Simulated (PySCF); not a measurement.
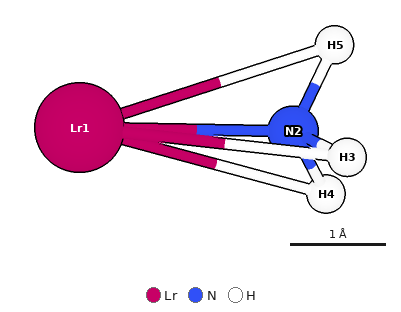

*The structure (ball-and-stick view, seen at a tilt; atoms are numbered from 1 in the order of the input). Sticks mark near contacts.*

## Single-point calculation, with input and output: LrNH$_{3}$ (charge +3)

- system: LrNH$_{3}$, charge +3
- method: RKS PBE0, Lr Stuttgart RSC 1997 with ECP60, N def2-SVP, H def2-SVP; non-relativistic Hamiltonian with a scalar-relativistic core potential; density fitting (PySCF 2.14.0)

It belongs to a series of runs on one base structure; here: finer grid at the relaxed geometry.

## The input
```python
mol = gto.M(atom='''
Lr    -0.00000    -0.00000    -0.02500
N      0.00000     0.00000     2.24383
H      0.94491     0.00004     2.69836
H     -0.47249     0.81830     2.69836
H     -0.47243    -0.81834     2.69836''',
    basis={'Lr': 'Stuttgart RSC 1997', 'N': 'def2-SVP', 'H': 'def2-SVP'},
    ecp={'Lr': 'Stuttgart RSC 1997'},
    charge=3, spin=0)
mf = dft.RKS(mol, xc='PBE0')
mf.grids.atom_grid = (75, 302)  # f atoms: at least (60, 302), unpruned
mf = mf.density_fit()  # Lr AutoAux, N def2-universal-JKFIT, H def2-universal-JKFIT
mf.conv_tol = 1e-09; mf.max_cycle = 55
mf.kernel(dm0)
```

The script is an equivalent of the set-up of the self-consistent field. The run itself was carried out by a driver, which started from the orbitals of the step before it where there was one and computed the further properties.

Hardware: 2 threads of Intel Xeon @ 2.90GHz (Ice Lake), 64 GiB of memory available, shared host.

Launch command:
```bash
OMP_NUM_THREADS=2 python <driver script>
```

## Log
```
init E= -1063.66811756625
  HOMO = -1.04851292559341  LUMO = -0.780805934042007  gap/eV = 7.28468
cycle= 1 E= -1063.66811753299  delta_E= 3.33e-08  |g|= 0.00142  |ddm|= 0.0038
  HOMO = -1.04852987598949  LUMO = -0.780828237200826  gap/eV = 7.28453
cycle= 2 E= -1063.66811689369  delta_E= 6.39e-07  |g|= 0.0046  |ddm|= 0.00199
  HOMO = -1.04851743952766  LUMO = -0.780809258756964  gap/eV = 7.28471
cycle= 3 E= -1063.66811759813  delta_E= -7.04e-07  |g|= 0.000161  |ddm|= 0.00153
  HOMO = -1.04851643517302  LUMO = -0.780811260436455  gap/eV = 7.28463
cycle= 4 E= -1063.66811759947  delta_E= -1.34e-09  |g|= 1.47e-05  |ddm|= 7.23e-05
  HOMO = -1.04851805541399  LUMO = -0.780810770962951  gap/eV = 7.28469
cycle= 5 E= -1063.66811759948  delta_E= -7.28e-12  |g|= 7.58e-06  |ddm|= 1.51e-05
  HOMO = -1.0485155147924  LUMO = -0.780810981909546  gap/eV = 7.28461
```

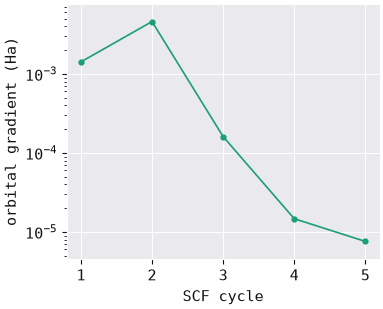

*Convergence of the self-consistent field: orbital gradient against the SCF cycle.*

The residual comes down, with one marked jump up, by a factor of about 3, at step 2.

```
Extra cycle  E= -1063.66811759946  delta_E= 1.39e-11  |g|= 1.54e-05  |ddm|= 1.62e-05
converged SCF energy = -1063.66811759946
```

## Results in brief

| quantity | value |
| --- | --- |
| outcome | converged |
| total energy | −1063.668118 hartree |
| HOMO | −28.53 eV |
| LUMO | −21.25 eV |
| largest force (length of the vector) | 0.004 eV/Å |
| wall time | 14 s (CPU time 27 s) |
| peak memory | 1.2 GiB |
